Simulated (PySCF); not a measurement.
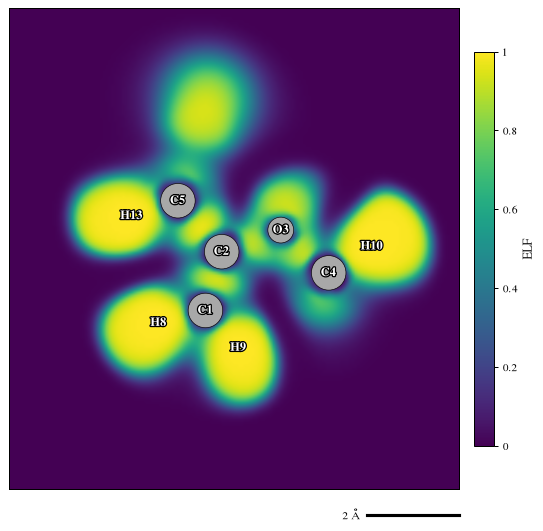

The picture shows: C$_{5}$H$_{10}$OSi. Electron localisation function on the plane of atoms O3, C2 and C5. Grey discs cover the atomic cores.

Geometry: GFN2-xTB.

Method: PySCF 2.14.0, wB97X-D/def2-SVPD, SCF density, gas phase.

```xyz
17

C    -0.6132   -1.9153    0.2045
C    -0.1790   -0.6597    0.1180
O    -0.9545    0.4335   -0.1776
C    -2.3238    0.2314   -0.4038
C     1.2246   -0.2674    0.2778
C     1.5213    1.0560    1.0057
Si    1.8702    1.1378   -0.8326
H     0.0754   -2.7046    0.4407
H    -1.6363   -2.2047    0.0531
H    -2.7453    1.2153   -0.6066
H    -2.8147   -0.1986    0.4755
H    -2.4945   -0.4233   -1.2653
H     1.8674   -1.0981    0.5383
H     0.6549    1.5585    1.4098
H     2.3328    1.0119    1.7189
H     3.2604    1.0291   -1.2452
H     0.9473    1.8103   -1.7211
```

Q: What does the map show?

A:
- The section cuts through C, O and H sites.
- C–C (1.33 Å): the ELF peaks at about 0.95 between the atoms (a short, multiple covalent bond).
- C–O (1.37 Å): the ELF peaks at about 0.90 between the atoms; a shared but strongly polarised pair.
- C–H (1.07 Å): the ELF climbs to about 1 towards the hydrogen, as it does in any bond to H: a covalent bond by its length.
- C–C (1.47 Å): the ELF peaks at about 0.95 between the atoms: localised, covalent bonding.
- The ELF also peaks beside O3, away from the bonds: lone-pair regions.

Run time: the TDDFT wB97X-D/def2-SVPD run behind this (17 atoms in its input) took 1.8 min of wall time on one thread of Arm Neoverse N1, with a peak memory of 0.96 GiB. The host was shared with other jobs, which can slow a run.
